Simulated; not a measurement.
# Molecular dynamics of CH7NSi (part 1 of 6)

The run: molecular dynamics of CH7NSi. Method and program: RKS PBE0-D4/6-31G*.

It belongs to a series of runs on one base structure; here: dynamics from the start. Figures and captions count atoms from 1; the log counts them from 0 in places.

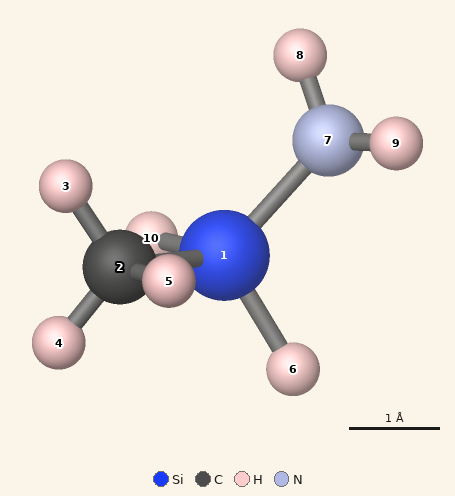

Fig. 1: The starting structure (ball-and-stick view, seen at a tilt; atoms are numbered from 1 in the order of the input).

### Input
```yaml
crystal:
  periodic: [false, false, false]
  atoms:
    - { symbol: Si, position_ang: [0.005862, 0.071863, -0.013504] }
    - { symbol: C, position_ang: [-0.009015, 0.010462, 1.869258] }
    - { symbol: H, position_ang: [-1.028981, -0.072063, 2.260899] }
    - { symbol: H, position_ang: [0.556868, -0.85819, 2.227451] }
    - { symbol: H, position_ang: [0.446507, 0.90672, 2.305056] }
    - { symbol: H, position_ang: [1.424559, 0.156803, -0.468225] }
    - { symbol: "N", position_ang: [-0.840169, 1.382952, -0.771386] }
    - { symbol: H, position_ang: [-1.851115, 1.393381, -0.748683] }
    - { symbol: H, position_ang: [-0.47506, 2.32186, -0.683248] }
    - { symbol: H, position_ang: [-0.611556, -1.184289, -0.530019] }
basis:
  gaussian: { orbitals: "6-31G*" }
hamiltonian:
  xc: pbe0
  dispersion: d4
md:
  timestep: 1.0
  n_steps: 250
  ensemble: nve
  temperature: 400.0
  initial_velocities: maxwell_boltzmann
  seed: 97707
```

Launch command:
```bash
dft run input.yaml --threads 1 --pin off --max-ram 2048MiB --backend cpu --events-out ev --progress --plain --runs-dir out
```

### Output
```
Engine: dft, x86_64-unknown-linux-gnu
Functional definition: PBE0
  parameter a = 0.25
  parameter kappa = 0.804
  parameter beta = 0.06672455060314922
  exchange = (1 - a)*pbe_x(kappa = kappa, mu = beta*pi^2/3) + a*exact_x
  correlation = pbe_c(beta = beta)
735 factors; integrals over basis functions are off by at most 6.4e-4 eV
mean field evaluation 1: about -10505.2872 eV, gradient 5.9e1 eV
mean field evaluation 2: about -10501.1407 eV, gradient 7.1e1 eV
mean field evaluation 4: about -10512.3952 eV, gradient 2.7e0 eV
mean field evaluation 8: about -10512.4253 eV, gradient 3.6e-2 eV
mean field -10512.42532518 eV, -386.3245051227 hartree, gradient 7.0e-6 eV, S^2 0.000000; 0 other end points of the search recorded, 0 dependent functions left out
the calculation of the forces begins
reference -10512.42534625 eV, -386.3245058970 hartree; 17, 17 occupied and 46, 46 virtual orbitals, 735 factors
md step     0: t =     0.00 fs  T =   400.0 K  F+E_penalty+E_count = -10512.55333933 eV  E_kin = 0.413632 eV  conserved = -10512.13970733 eV  (24 SCF iters)
these checks for a lower state are left out or cut short: starts, cluster_reference, orbital_swaps, neighbouring_geometries, increment
735 factors; integrals over basis functions are off by at most 6.4e-4 eV
mean field evaluation 16: about -10512.3109 eV, gradient 2.6e0 eV
mean field -10512.34630237 eV, -386.3216010878 hartree, gradient 5.4e-6 eV, S^2 0.000000; 0 other end points of the search recorded, 0 dependent functions left out
the calculation of the forces begins
reference -10512.34632351 eV, -386.3216018648 hartree; 17, 17 occupied and 46, 46 virtual orbitals, 735 factors
md step     1: t =     1.00 fs  T =   331.3 K  F+E_penalty+E_count = -10512.47391477 eV  E_kin = 0.342610 eV  conserved = -10512.13130452 eV  (27 SCF iters, 3 dispersion substeps)
[... from here on the SCF iterations and repeated set-up lines of each step are left out, up to the last step ...]
md step     2: t =     2.00 fs  T =   208.1 K  F+E_penalty+E_count = -10512.33714250 eV  E_kin = 0.215229 eV  conserved = -10512.12191312 eV  (27 SCF iters, 3 dispersion substeps)
md step     3: t =     3.00 fs  T =   157.6 K  F+E_penalty+E_count = -10512.28337256 eV  E_kin = 0.162987 eV  conserved = -10512.12038508 eV  (28 SCF iters, 3 dispersion substeps)
md step     4: t =     4.00 fs  T =   202.7 K  F+E_penalty+E_count = -10512.33675268 eV  E_kin = 0.209625 eV  conserved = -10512.12712731 eV  (28 SCF iters, 3 dispersion substeps)
md step     5: t =     5.00 fs  T =   253.1 K  F+E_penalty+E_count = -10512.39677810 eV  E_kin = 0.261727 eV  conserved = -10512.13505080 eV  (27 SCF iters, 3 dispersion substeps)
md step     6: t =     6.00 fs  T =   216.3 K  F+E_penalty+E_count = -10512.35578601 eV  E_kin = 0.223682 eV  conserved = -10512.13210381 eV  (24 SCF iters, 3 dispersion substeps)
md step     7: t =     7.00 fs  T =   139.4 K  F+E_penalty+E_count = -10512.26624195 eV  E_kin = 0.144160 eV  conserved = -10512.12208226 eV  (24 SCF iters, 3 dispersion substeps)
md step     8: t =     8.00 fs  T =   137.7 K  F+E_penalty+E_count = -10512.26700973 eV  E_kin = 0.142368 eV  conserved = -10512.12464186 eV  (24 SCF iters, 3 dispersion substeps)
md step     9: t =     9.00 fs  T =   188.9 K  F+E_penalty+E_count = -10512.32800912 eV  E_kin = 0.195382 eV  conserved = -10512.13262759 eV  (27 SCF iters, 3 dispersion substeps)
md step    10: t =    10.00 fs  T =   192.5 K  F+E_penalty+E_count = -10512.33191596 eV  E_kin = 0.199081 eV  conserved = -10512.13283523 eV  (27 SCF iters, 3 dispersion substeps)
md step    11: t =    11.00 fs  T =   136.2 K  F+E_penalty+E_count = -10512.26745751 eV  E_kin = 0.140807 eV  conserved = -10512.12665079 eV  (27 SCF iters, 3 dispersion substeps)
md step    12: t =    12.00 fs  T =    94.9 K  F+E_penalty+E_count = -10512.22055208 eV  E_kin = 0.098116 eV  conserved = -10512.12243603 eV  (27 SCF iters, 3 dispersion substeps)
md step    13: t =    13.00 fs  T =   121.8 K  F+E_penalty+E_count = -10512.25131483 eV  E_kin = 0.125999 eV  conserved = -10512.12531623 eV  (28 SCF iters, 3 dispersion substeps)
md step    14: t =    14.00 fs  T =   179.1 K  F+E_penalty+E_count = -10512.31700857 eV  E_kin = 0.185210 eV  conserved = -10512.13179833 eV  (27 SCF iters, 3 dispersion substeps)
md step    15: t =    15.00 fs  T =   192.5 K  F+E_penalty+E_count = -10512.33012134 eV  E_kin = 0.199081 eV  conserved = -10512.13104072 eV  (23 SCF iters, 3 dispersion substeps)
md step    16: t =    16.00 fs  T =   176.3 K  F+E_penalty+E_count = -10512.30718631 eV  E_kin = 0.182285 eV  conserved = -10512.12490092 eV  (24 SCF iters, 3 dispersion substeps)
md step    17: t =    17.00 fs  T =   191.2 K  F+E_penalty+E_count = -10512.32692644 eV  E_kin = 0.197722 eV  conserved = -10512.12920411 eV  (24 SCF iters, 3 dispersion substeps)
md step    18: t =    18.00 fs  T =   203.8 K  F+E_penalty+E_count = -10512.34181384 eV  E_kin = 0.210793 eV  conserved = -10512.13102072 eV  (24 SCF iters, 3 dispersion substeps)
md step    19: t =    19.00 fs  T =   192.5 K  F+E_penalty+E_count = -10512.32485154 eV  E_kin = 0.199027 eV  conserved = -10512.12582450 eV  (27 SCF iters, 3 dispersion substeps)
md step    20: t =    20.00 fs  T =   205.3 K  F+E_penalty+E_count = -10512.33798372 eV  E_kin = 0.212287 eV  conserved = -10512.12569644 eV  (27 SCF iters, 3 dispersion substeps)
md step    21: t =    21.00 fs  T =   250.1 K  F+E_penalty+E_count = -10512.38673998 eV  E_kin = 0.258655 eV  conserved = -10512.12808453 eV  (27 SCF iters, 3 dispersion substeps)
md step    22: t =    22.00 fs  T =   293.4 K  F+E_penalty+E_count = -10512.43356124 eV  E_kin = 0.303360 eV  conserved = -10512.13020125 eV  (27 SCF iters, 3 dispersion substeps)
md step    23: t =    23.00 fs  T =   297.1 K  F+E_penalty+E_count = -10512.43999095 eV  E_kin = 0.307238 eV  conserved = -10512.13275263 eV  (27 SCF iters, 3 dispersion substeps)
md step    24: t =    24.00 fs  T =   237.3 K  F+E_penalty+E_count = -10512.37507131 eV  E_kin = 0.245340 eV  conserved = -10512.12973151 eV  (23 SCF iters, 3 dispersion substeps)
md step    25: t =    25.00 fs  T =   169.9 K  F+E_penalty+E_count = -10512.29653448 eV  E_kin = 0.175668 eV  conserved = -10512.12086650 eV  (24 SCF iters, 3 dispersion substeps)
md step    26: t =    26.00 fs  T =   192.2 K  F+E_penalty+E_count = -10512.32371178 eV  E_kin = 0.198739 eV  conserved = -10512.12497298 eV  (24 SCF iters, 3 dispersion substeps)
md step    27: t =    27.00 fs  T =   255.6 K  F+E_penalty+E_count = -10512.39972193 eV  E_kin = 0.264356 eV  conserved = -10512.13536621 eV  (23 SCF iters, 3 dispersion substeps)
md step    28: t =    28.00 fs  T =   238.8 K  F+E_penalty+E_count = -10512.37987756 eV  E_kin = 0.246913 eV  conserved = -10512.13296466 eV  (24 SCF iters, 3 dispersion substeps)
md step    29: t =    29.00 fs  T =   163.5 K  F+E_penalty+E_count = -10512.29251737 eV  E_kin = 0.169123 eV  conserved = -10512.12339483 eV  (24 SCF iters, 3 dispersion substeps)
md step    30: t =    30.00 fs  T =   145.5 K  F+E_penalty+E_count = -10512.27216901 eV  E_kin = 0.150454 eV  conserved = -10512.12171466 eV  (24 SCF iters, 3 dispersion substeps)
md step    31: t =    31.00 fs  T =   207.7 K  F+E_penalty+E_count = -10512.34413418 eV  E_kin = 0.214763 eV  conserved = -10512.12937072 eV  (23 SCF iters, 3 dispersion substeps)
md step    32: t =    32.00 fs  T =   252.5 K  F+E_penalty+E_count = -10512.39682859 eV  E_kin = 0.261137 eV  conserved = -10512.13569156 eV  (24 SCF iters, 3 dispersion substeps)
md step    33: t =    33.00 fs  T =   198.6 K  F+E_penalty+E_count = -10512.33748216 eV  E_kin = 0.205364 eV  conserved = -10512.13211802 eV  (23 SCF iters, 3 dispersion substeps)
md step    34: t =    34.00 fs  T =   102.9 K  F+E_penalty+E_count = -10512.22680914 eV  E_kin = 0.106431 eV  conserved = -10512.12037770 eV  (24 SCF iters, 3 dispersion substeps)
md step    35: t =    35.00 fs  T =   104.7 K  F+E_penalty+E_count = -10512.22918795 eV  E_kin = 0.108251 eV  conserved = -10512.12093735 eV  (26 SCF iters, 3 dispersion substeps)
md step    36: t =    36.00 fs  T =   199.2 K  F+E_penalty+E_count = -10512.33799563 eV  E_kin = 0.205957 eV  conserved = -10512.13203852 eV  (24 SCF iters, 3 dispersion substeps)
md step    37: t =    37.00 fs  T =   252.4 K  F+E_penalty+E_count = -10512.39576556 eV  E_kin = 0.261024 eV  conserved = -10512.13474155 eV  (23 SCF iters, 3 dispersion substeps)
md step    38: t =    38.00 fs  T =   213.9 K  F+E_penalty+E_count = -10512.35128310 eV  E_kin = 0.221152 eV  conserved = -10512.13013103 eV  (25 SCF iters, 3 dispersion substeps)
md step    39: t =    39.00 fs  T =   145.5 K  F+E_penalty+E_count = -10512.27417880 eV  E_kin = 0.150490 eV  conserved = -10512.12368902 eV  (24 SCF iters, 3 dispersion substeps)
md step    40: t =    40.00 fs  T =   137.7 K  F+E_penalty+E_count = -10512.26433048 eV  E_kin = 0.142359 eV  conserved = -10512.12197149 eV  (24 SCF iters, 3 dispersion substeps)
md step    41: t =    41.00 fs  T =   204.6 K  F+E_penalty+E_count = -10512.34197565 eV  E_kin = 0.211583 eV  conserved = -10512.13039245 eV  (24 SCF iters, 3 dispersion substeps)
md step    42: t =    42.00 fs  T =   245.1 K  F+E_penalty+E_count = -10512.38945481 eV  E_kin = 0.253469 eV  conserved = -10512.13598574 eV  (23 SCF iters, 3 dispersion substeps)
md step    43: t =    43.00 fs  T =   203.6 K  F+E_penalty+E_count = -10512.33746145 eV  E_kin = 0.210495 eV  conserved = -10512.12696611 eV  (23 SCF iters, 3 dispersion substeps)
md step    44: t =    44.00 fs  T =   176.0 K  F+E_penalty+E_count = -10512.30512108 eV  E_kin = 0.181986 eV  conserved = -10512.12313465 eV  (24 SCF iters, 3 dispersion substeps)
md step    45: t =    45.00 fs  T =   207.0 K  F+E_penalty+E_count = -10512.34466046 eV  E_kin = 0.214087 eV  conserved = -10512.13057376 eV  (24 SCF iters, 3 dispersion substeps)
md step    46: t =    46.00 fs  T =   217.7 K  F+E_penalty+E_count = -10512.35665064 eV  E_kin = 0.225152 eV  conserved = -10512.13149873 eV  (24 SCF iters, 3 dispersion substeps)
md step    47: t =    47.00 fs  T =   183.8 K  F+E_penalty+E_count = -10512.31681628 eV  E_kin = 0.190079 eV  conserved = -10512.12673716 eV  (24 SCF iters, 3 dispersion substeps)
md step    48: t =    48.00 fs  T =   158.8 K  F+E_penalty+E_count = -10512.28866850 eV  E_kin = 0.164255 eV  conserved = -10512.12441319 eV  (24 SCF iters, 3 dispersion substeps)
md step    49: t =    49.00 fs  T =   177.3 K  F+E_penalty+E_count = -10512.30942508 eV  E_kin = 0.183387 eV  conserved = -10512.12603817 eV  (24 SCF iters, 3 dispersion substeps)
md step    50: t =    50.00 fs  T =   221.8 K  F+E_penalty+E_count = -10512.35847077 eV  E_kin = 0.229370 eV  conserved = -10512.12910074 eV  (24 SCF iters, 3 dispersion substeps)
md step    51: t =    51.00 fs  T =   251.4 K  F+E_penalty+E_count = -10512.39117372 eV  E_kin = 0.259978 eV  conserved = -10512.13119562 eV  (24 SCF iters, 3 dispersion substeps)
md step    52: t =    52.00 fs  T =   247.4 K  F+E_penalty+E_count = -10512.38422119 eV  E_kin = 0.255882 eV  conserved = -10512.12833922 eV  (24 SCF iters, 3 dispersion substeps)
md step    53: t =    53.00 fs  T =   243.7 K  F+E_penalty+E_count = -10512.37894949 eV  E_kin = 0.251954 eV  conserved = -10512.12699508 eV  (24 SCF iters, 3 dispersion substeps)
md step    54: t =    54.00 fs  T =   250.5 K  F+E_penalty+E_count = -10512.39035517 eV  E_kin = 0.259051 eV  conserved = -10512.13130398 eV  (25 SCF iters, 3 dispersion substeps)
md step    55: t =    55.00 fs  T =   222.8 K  F+E_penalty+E_count = -10512.36102208 eV  E_kin = 0.230398 eV  conserved = -10512.13062409 eV  (24 SCF iters, 3 dispersion substeps)
md step    56: t =    56.00 fs  T =   164.4 K  F+E_penalty+E_count = -10512.29541081 eV  E_kin = 0.169965 eV  conserved = -10512.12544539 eV  (27 SCF iters, 3 dispersion substeps)
md step    57: t =    57.00 fs  T =   138.2 K  F+E_penalty+E_count = -10512.26559414 eV  E_kin = 0.142935 eV  conserved = -10512.12265873 eV  (27 SCF iters, 3 dispersion substeps)
md step    58: t =    58.00 fs  T =   179.2 K  F+E_penalty+E_count = -10512.31124828 eV  E_kin = 0.185297 eV  conserved = -10512.12595135 eV  (27 SCF iters, 3 dispersion substeps)
md step    59: t =    59.00 fs  T =   240.4 K  F+E_penalty+E_count = -10512.38155466 eV  E_kin = 0.248553 eV  conserved = -10512.13300129 eV  (24 SCF iters, 3 dispersion substeps)
md step    60: t =    60.00 fs  T =   234.4 K  F+E_penalty+E_count = -10512.37669764 eV  E_kin = 0.242372 eV  conserved = -10512.13432552 eV  (24 SCF iters, 3 dispersion substeps)
md step    61: t =    61.00 fs  T =   159.7 K  F+E_penalty+E_count = -10512.28970630 eV  E_kin = 0.165137 eV  conserved = -10512.12456964 eV  (24 SCF iters, 3 dispersion substeps)
md step    62: t =    62.00 fs  T =   132.5 K  F+E_penalty+E_count = -10512.25862516 eV  E_kin = 0.136999 eV  conserved = -10512.12162624 eV  (24 SCF iters, 3 dispersion substeps)
md step    63: t =    63.00 fs  T =   184.9 K  F+E_penalty+E_count = -10512.32290320 eV  E_kin = 0.191189 eV  conserved = -10512.13171451 eV  (24 SCF iters, 3 dispersion substeps)
md step    64: t =    64.00 fs  T =   206.8 K  F+E_penalty+E_count = -10512.34753290 eV  E_kin = 0.213819 eV  conserved = -10512.13371396 eV  (24 SCF iters, 3 dispersion substeps)
md step    65: t =    65.00 fs  T =   160.8 K  F+E_penalty+E_count = -10512.29335440 eV  E_kin = 0.166302 eV  conserved = -10512.12705246 eV  (24 SCF iters, 3 dispersion substeps)
md step    66: t =    66.00 fs  T =   121.5 K  F+E_penalty+E_count = -10512.24891566 eV  E_kin = 0.125690 eV  conserved = -10512.12322588 eV  (27 SCF iters, 3 dispersion substeps)
md step    67: t =    67.00 fs  T =   143.2 K  F+E_penalty+E_count = -10512.27305566 eV  E_kin = 0.148120 eV  conserved = -10512.12493559 eV  (28 SCF iters, 3 dispersion substeps)
md step    68: t =    68.00 fs  T =   201.7 K  F+E_penalty+E_count = -10512.33916332 eV  E_kin = 0.208611 eV  conserved = -10512.13055230 eV  (26 SCF iters, 3 dispersion substeps)
md step    69: t =    69.00 fs  T =   221.6 K  F+E_penalty+E_count = -10512.36339074 eV  E_kin = 0.229195 eV  conserved = -10512.13419609 eV  (24 SCF iters, 3 dispersion substeps)
md step    70: t =    70.00 fs  T =   170.5 K  F+E_penalty+E_count = -10512.30366926 eV  E_kin = 0.176266 eV  conserved = -10512.12740301 eV  (24 SCF iters, 3 dispersion substeps)
md step    71: t =    71.00 fs  T =   137.9 K  F+E_penalty+E_count = -10512.26298960 eV  E_kin = 0.142554 eV  conserved = -10512.12043589 eV  (24 SCF iters, 3 dispersion substeps)
md step    72: t =    72.00 fs  T =   200.6 K  F+E_penalty+E_count = -10512.33521476 eV  E_kin = 0.207413 eV  conserved = -10512.12780190 eV  (24 SCF iters, 3 dispersion substeps)
md step    73: t =    73.00 fs  T =   275.8 K  F+E_penalty+E_count = -10512.42059326 eV  E_kin = 0.285230 eV  conserved = -10512.13536305 eV  (24 SCF iters, 3 dispersion substeps)
md step    74: t =    74.00 fs  T =   266.3 K  F+E_penalty+E_count = -10512.40730372 eV  E_kin = 0.275403 eV  conserved = -10512.13190078 eV  (24 SCF iters, 3 dispersion substeps)
md step    75: t =    75.00 fs  T =   207.4 K  F+E_penalty+E_count = -10512.33875815 eV  E_kin = 0.214440 eV  conserved = -10512.12431854 eV  (24 SCF iters, 3 dispersion substeps)
md step    76: t =    76.00 fs  T =   191.5 K  F+E_penalty+E_count = -10512.32152040 eV  E_kin = 0.198037 eV  conserved = -10512.12348367 eV  (24 SCF iters, 3 dispersion substeps)
md step    77: t =    77.00 fs  T =   231.2 K  F+E_penalty+E_count = -10512.36835198 eV  E_kin = 0.239066 eV  conserved = -10512.12928559 eV  (24 SCF iters, 3 dispersion substeps)
md step    78: t =    78.00 fs  T =   254.0 K  F+E_penalty+E_count = -10512.39562544 eV  E_kin = 0.262644 eV  conserved = -10512.13298127 eV  (23 SCF iters, 3 dispersion substeps)
md step    79: t =    79.00 fs  T =   220.9 K  F+E_penalty+E_count = -10512.35577332 eV  E_kin = 0.228436 eV  conserved = -10512.12733694 eV  (25 SCF iters, 3 dispersion substeps)
md step    80: t =    80.00 fs  T =   201.4 K  F+E_penalty+E_count = -10512.33086056 eV  E_kin = 0.208230 eV  conserved = -10512.12263019 eV  (24 SCF iters, 3 dispersion substeps)
md step    81: t =    81.00 fs  T =   245.1 K  F+E_penalty+E_count = -10512.38321407 eV  E_kin = 0.253504 eV  conserved = -10512.12971010 eV  (24 SCF iters, 3 dispersion substeps)
md step    82: t =    82.00 fs  T =   277.2 K  F+E_penalty+E_count = -10512.42036446 eV  E_kin = 0.286598 eV  conserved = -10512.13376665 eV  (24 SCF iters, 3 dispersion substeps)
md step    83: t =    83.00 fs  T =   239.7 K  F+E_penalty+E_count = -10512.37830517 eV  E_kin = 0.247875 eV  conserved = -10512.13043048 eV  (24 SCF iters, 3 dispersion substeps)
md step    84: t =    84.00 fs  T =   168.2 K  F+E_penalty+E_count = -10512.30029449 eV  E_kin = 0.173966 eV  conserved = -10512.12632855 eV  (24 SCF iters, 3 dispersion substeps)
md step    85: t =    85.00 fs  T =   125.3 K  F+E_penalty+E_count = -10512.25298176 eV  E_kin = 0.129545 eV  conserved = -10512.12343685 eV  (24 SCF iters, 3 dispersion substeps)
md step    86: t =    86.00 fs  T =   145.3 K  F+E_penalty+E_count = -10512.27667953 eV  E_kin = 0.150265 eV  conserved = -10512.12641426 eV  (25 SCF iters, 3 dispersion substeps)
md step    87: t =    87.00 fs  T =   185.2 K  F+E_penalty+E_count = -10512.32455522 eV  E_kin = 0.191496 eV  conserved = -10512.13305963 eV  (24 SCF iters, 3 dispersion substeps)
md step    88: t =    88.00 fs  T =   173.9 K  F+E_penalty+E_count = -10512.31004215 eV  E_kin = 0.179819 eV  conserved = -10512.13022337 eV  (24 SCF iters, 3 dispersion substeps)
md step    89: t =    89.00 fs  T =   146.5 K  F+E_penalty+E_count = -10512.27480572 eV  E_kin = 0.151533 eV  conserved = -10512.12327318 eV  (23 SCF iters, 3 dispersion substeps)
md step    90: t =    90.00 fs  T =   174.6 K  F+E_penalty+E_count = -10512.30833164 eV  E_kin = 0.180578 eV  conserved = -10512.12775394 eV  (24 SCF iters, 3 dispersion substeps)
md step    91: t =    91.00 fs  T =   211.1 K  F+E_penalty+E_count = -10512.35151876 eV  E_kin = 0.218307 eV  conserved = -10512.13321172 eV  (24 SCF iters, 3 dispersion substeps)
md step    92: t =    92.00 fs  T =   189.3 K  F+E_penalty+E_count = -10512.32529322 eV  E_kin = 0.195715 eV  conserved = -10512.12957833 eV  (27 SCF iters, 3 dispersion substeps)
md step    93: t =    93.00 fs  T =   146.4 K  F+E_penalty+E_count = -10512.27546374 eV  E_kin = 0.151400 eV  conserved = -10512.12406368 eV  (27 SCF iters, 3 dispersion substeps)
md step    94: t =    94.00 fs  T =   151.4 K  F+E_penalty+E_count = -10512.28113222 eV  E_kin = 0.156513 eV  conserved = -10512.12461927 eV  (27 SCF iters, 3 dispersion substeps)
md step    95: t =    95.00 fs  T =   202.3 K  F+E_penalty+E_count = -10512.33833737 eV  E_kin = 0.209188 eV  conserved = -10512.12914906 eV  (27 SCF iters, 3 dispersion substeps)
md step    96: t =    96.00 fs  T =   242.2 K  F+E_penalty+E_count = -10512.38258367 eV  E_kin = 0.250441 eV  conserved = -10512.13214221 eV  (23 SCF iters, 3 dispersion substeps)
md step    97: t =    97.00 fs  T =   233.5 K  F+E_penalty+E_count = -10512.37181066 eV  E_kin = 0.241494 eV  conserved = -10512.13031655 eV  (24 SCF iters, 3 dispersion substeps)
md step    98: t =    98.00 fs  T =   208.0 K  F+E_penalty+E_count = -10512.34001845 eV  E_kin = 0.215110 eV  conserved = -10512.12490805 eV  (24 SCF iters, 3 dispersion substeps)
md step    99: t =    99.00 fs  T =   225.8 K  F+E_penalty+E_count = -10512.36038712 eV  E_kin = 0.233506 eV  conserved = -10512.12688079 eV  (24 SCF iters, 3 dispersion substeps)
md step   100: t =   100.00 fs  T =   263.8 K  F+E_penalty+E_count = -10512.40464167 eV  E_kin = 0.272799 eV  conserved = -10512.13184274 eV  (24 SCF iters, 3 dispersion substeps)
md step   101: t =   101.00 fs  T =   261.7 K  F+E_penalty+E_count = -10512.40055694 eV  E_kin = 0.270623 eV  conserved = -10512.12993385 eV  (27 SCF iters, 3 dispersion substeps)
md step   102: t =   102.00 fs  T =   234.5 K  F+E_penalty+E_count = -10512.36800270 eV  E_kin = 0.242453 eV  conserved = -10512.12554989 eV  (27 SCF iters, 3 dispersion substeps)
md step   103: t =   103.00 fs  T =   237.0 K  F+E_penalty+E_count = -10512.36984099 eV  E_kin = 0.245118 eV  conserved = -10512.12472271 eV  (27 SCF iters, 3 dispersion substeps)
md step   104: t =   104.00 fs  T =   277.9 K  F+E_penalty+E_count = -10512.41697577 eV  E_kin = 0.287395 eV  conserved = -10512.12958085 eV  (27 SCF iters, 3 dispersion substeps)
```

The PBE0-D4/6-31G* dynamics run behind this (10 atoms in its input) needed 4.9 min (wall time) on one thread of Intel Xeon 6975P-C (Granite Rapids), with a peak memory of 0.13 GiB. The host was shared, and the program was a development build.
